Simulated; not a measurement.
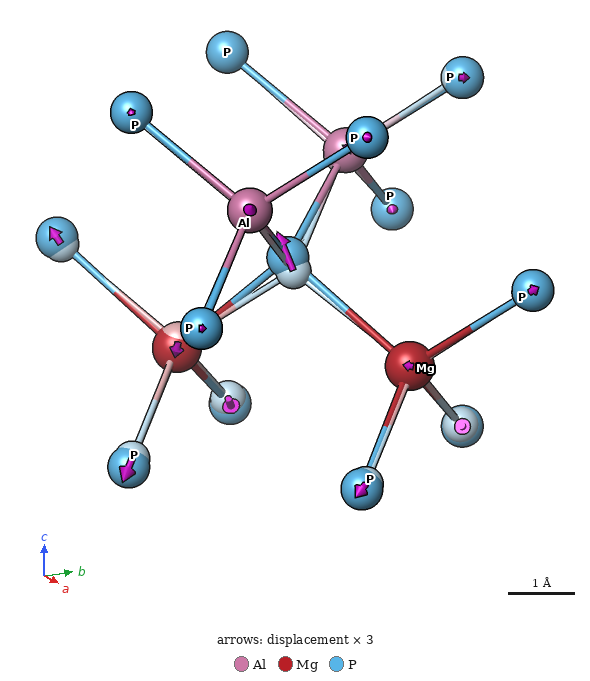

This is a relaxation of a defect cell of composition Al30Mg2P32. The starting structure is drawn faded, the final one solid; purple arrows show the displacements, 3 times their true length.

The picture is a ball-and-stick view of the atoms within 4.2 Å of the atom that moves most (axes of the cell of the calculation (origin shifted)), seen slightly off an axis.

The atoms of the start lie slightly off their symmetric places, so part of the fall in energy undoes that.

The calculation used DFT, PBEsol, PAW, plane waves. Set-up: plane-wave cutoff 420 eV; k-point mesh 1 × 1 × 1; mesh shifted by (0.25, 0.25, 0.25); collinear spin; atoms relaxed in a fixed cell; force threshold 0.03 eV/Å; at most 80 steps.

Atoms of which element are displaced furthest, and by how much?

Phosphorus: up to 0.22 Å, against 0.09 Å for magnesium.

Describe the change and its energy.

The atom that moves furthest is a P atom (0.22 Å roughly along [−1 −1 3]). Largest moves by element: P 0.22 Å, Mg 0.09 Å, Al 0.08 Å. The lattice vectors keep their values. Among the contacts that change: Mg–P 2.376 → 2.523 Å, Mg–P 2.353 → 2.497 Å, Mg–P 2.328 → 2.442 Å, Mg–P 2.373 → 2.476 Å. Among the angles between lasting bonds that change: Mg–P–Mg 111.2° → 101.7°, P–Mg–P 110.1° → 100.7°, P–Al–P 111.0° → 104.1°. Over 4 geometry steps the energy falls by 0.928 eV per cell of the calculation. Largest force component: 1.6 eV/Å at the start, 0.025 eV/Å at the end. The run took 3.9 s on 1 × NVIDIA GB200 with 8 threads of Arm Neoverse-V2, peak memory 1.8 GiB.
